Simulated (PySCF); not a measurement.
## Electronic structure of C₃H₆NSSi (doublet) in real space

The calculation's input:

```
{"job": {"kind": "epr", "basis": "pcH-1"}, "charge": 0, "multiplicity": 2}
C     -1.680882    -0.361816     0.297644
C     -0.678510    -0.138245    -0.763413
Si     1.112172     0.177702    -0.463267
S      1.812332    -1.012982     1.208238
C      1.373416     1.916576     0.178540
N      1.486515     2.986264     0.570095
H     -2.248555    -1.277021     0.106621
H     -1.225511    -0.423445     1.283243
H     -2.413018     0.451825     0.302288
H     -1.063727    -0.115457    -1.772578
H      1.978893    -0.021128    -1.617639
H      1.548075    -2.182959     0.644202
```

Launched as:

```sh
OMP_NUM_THREADS=1 python probes_run.py task.json out
```

Geometry: GFN2-xTB.

Level of theory: UKS B3LYP, pcH-1 on C H N S Si, non-relativistic, mean-field spin-orbit, GIAO in PySCF 2.14.0, density-fitted response routines.

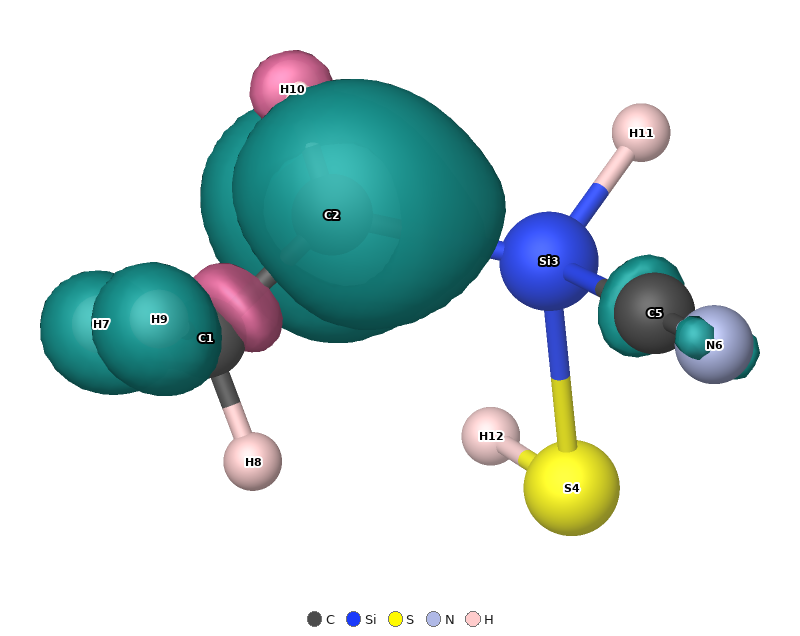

Figure 1. Isosurfaces of the spin density at +0.02 (teal) and −0.02 e/Å³ (pink), seen from one side.

**Where is the unpaired spin?**

The unpaired spin (1 electron) lies mostly on C2 (about 0.7) and Si3 (about 0.1), in electrons by Hirshfeld's partition.

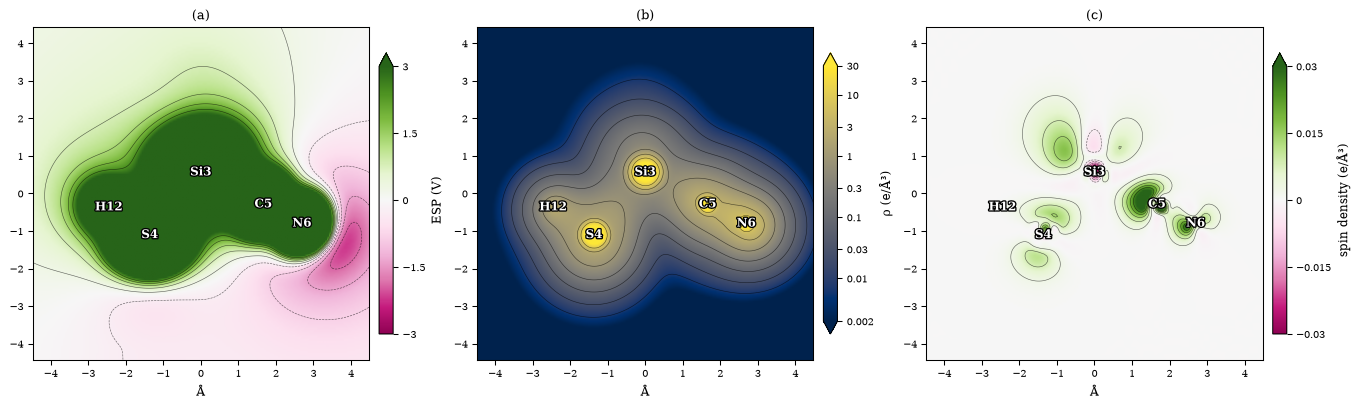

Figure 2. (a) molecular electrostatic potential; (b) electron density; (c) spin density on the plane of atoms S4, Si3 and C5.

**Read the bonding off the picture.**

- The section cuts through Si, S, C, N and H sites.
- C–N (1.14 Å): ρ at the midpoint is about 3.7 e/Å³.
- C–Si (1.87 Å): ρ is about 0.89 e/Å³ halfway.
- Si–S (2.17 Å): ρ at the midpoint is about 0.81 e/Å³.
- S–H (1.33 Å): the density is about 1.4 e/Å³ at the midpoint.
- Outside the dense part of the molecule the potential is most negative (−2.2 V) near N6.

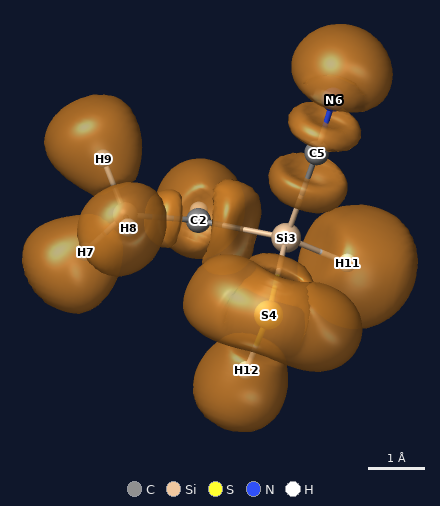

Figure 3. Isosurface of the electron localisation function at 0.8 (orange), seen at a tilt. Only the valence region is drawn (cores and ρ < 0.01 e/Å³ removed).

**Identify the bonds, lone pairs and shells in this picture.**

At this value the surface marks out one region between bonded C–C atoms (shared pairs), one region between bonded C–N atoms (shared pairs), two regions between bonded C–Si atoms (shared pairs), six regions around hydrogen nuclei, one region on S in which the atom's valence shell and bonds are merged and one lobe on N, pointing away from the bonds (non-bonding electrons).


C–N (1.14 Å): the ELF peaks at about 0.90 between the atoms: a multiple bond. C–C (1.48 Å): the ELF peaks at about 0.95 between the atoms: a shared electron pair.

Time and hardware: the PySCF run behind this (12 atoms in its input) needed 46 s of wall time on one thread of Arm Neoverse V2, with a peak memory of 0.78 GiB. The host was shared with other jobs, which can slow a run.
